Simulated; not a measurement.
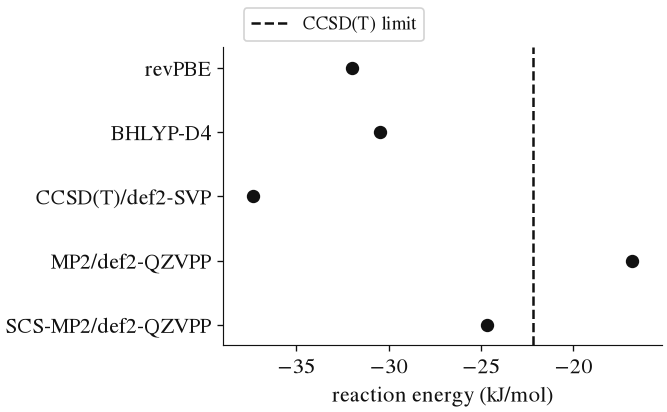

Electronic reaction energy of C₂H₈SSi (CC[SiH2]S) + H₂ ([H][H]) → SiH₄S ([SiH3]S) + C₂H₆ (CC) (SMILES in brackets) at several levels (functionals in def2-TZVPP unless a basis is named), isolated molecules at PBE0-D4 triple-zeta geometries, minima by their frequencies, no zero-point or thermal terms. The line is frozen-core CCSD(T) at the basis limit (MP2 extrapolated from triple and quadruple zeta, plus CCSD(T) less MP2 in a smaller set). No dispersion term is added to revPBE. The distance of CCSD(T)/def2-SVP, MP2/def2-QZVPP and SCS-MP2/def2-QZVPP to the limit includes basis error.

What do zero-point energy and temperature add?

Zero-point change 17.4 kJ/mol; at 298.15 K and 1 bar the CCSD(T) limit plus thermal terms gives an enthalpy of reaction of −9.6 and a free energy of −17.1 kJ/mol (harmonic PBE0-D4 modes, ideal gas).

What range do the values span, the line included?

From −37.3 kJ/mol (CCSD(T)/def2-SVP) to −16.8 kJ/mol (MP2/def2-QZVPP).

Note: one conformer of each flexible molecule.
